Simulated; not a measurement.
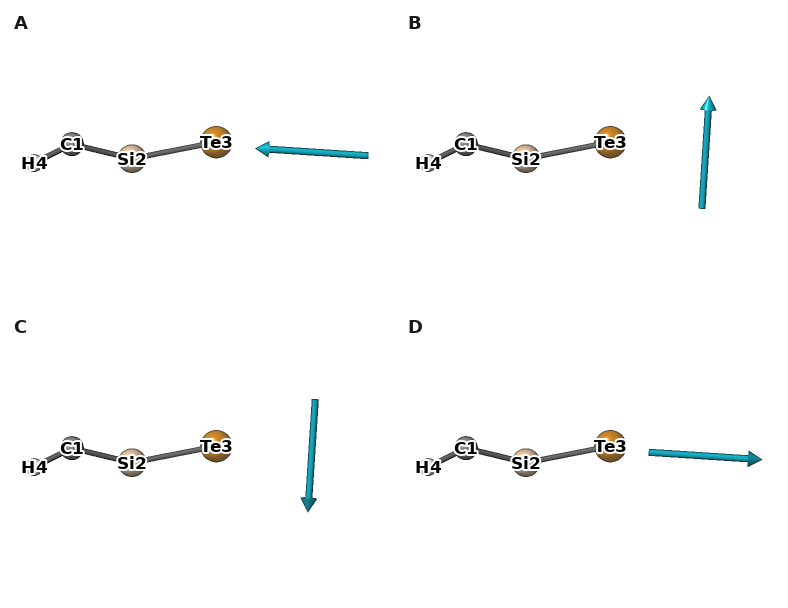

The same molecule four times, each with an arrow. The species is neutral and a spin doublet. Computed geometry: PBE0-D4/def2-TZVP optimisation. No frequency run is at hand to confirm it as a minimum. Properties computed with UKS PBE0-D4/def2-TZVP, core potentials on Te.

> Which arrow points along the dipole moment, from the negative to the positive end?

C. The dipole moment is 0.87 D; it points from the side of C1, Te3 to the side of Si2, H4 (the outermost atoms at the two ends).

Time and hardware: the PBE0-D4/def2-TZVP run behind this (4 atoms in its input) took 57 s of wall time on 2 threads of Intel Xeon 6975P-C. The host was shared with other jobs. The program was a development build.
